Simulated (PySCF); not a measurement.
```xyz
16

B     2.0568    0.7753   -0.4266
N     0.8164    0.1542   -0.2443
Si    0.4105   -1.4253   -0.8738
C    -1.3659   -1.4169   -0.1689
N    -1.4551   -0.1372    0.5038
B    -0.3388    0.7147    0.4906
N    -0.3277    1.9691    1.1137
H     2.2750    1.8405    0.0171
H     2.8881    0.2113   -1.0369
H     0.4341   -1.4509   -2.3412
H     1.2482   -2.4780   -0.2867
H    -2.1326   -1.4985   -0.9484
H    -1.5476   -2.2372    0.5354
H    -2.3338    0.0669    0.9509
H     0.4760    2.5676    1.0965
H    -1.1114    2.3534    1.6076
```

Geometry: GFN2-xTB.

Method: CAM-B3LYP/def2-SVPD, SCF density, gas phase (PySCF 2.14.0).

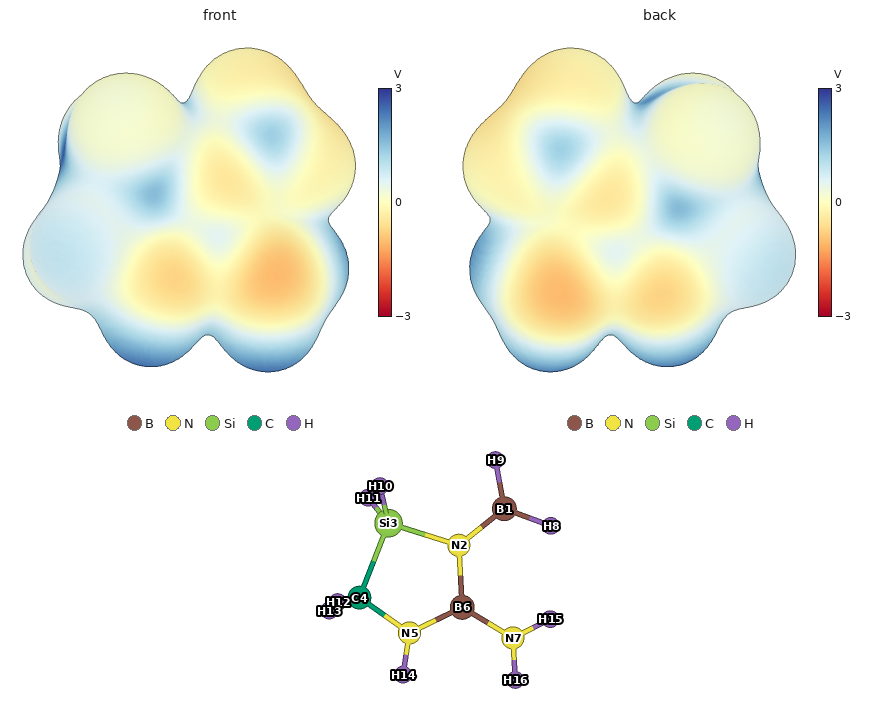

CH9B2N3Si (SMILES BN1[SiH2]CNB1N). The electrostatic potential painted on the density surface at 0.004 e/bohr³, seen from the front and from behind; the colour scale runs from red (negative) to blue (positive). The bare structure is drawn below in the same view.

Q: Describe the electrostatic potential map.

A: The most negative region (about −1.0 V) lies over N7, the most positive (about +2.4 V) over Si3, H14 and H16. N7 is a likely acceptor of a hydrogen bond.

Time and hardware: the TDDFT CAM-B3LYP/def2-SVPD run behind this (16 atoms in its input) took 33 s of wall time on one thread of Intel Xeon 6975P-C, with a peak memory of 0.99 GiB. The host was shared with other jobs.
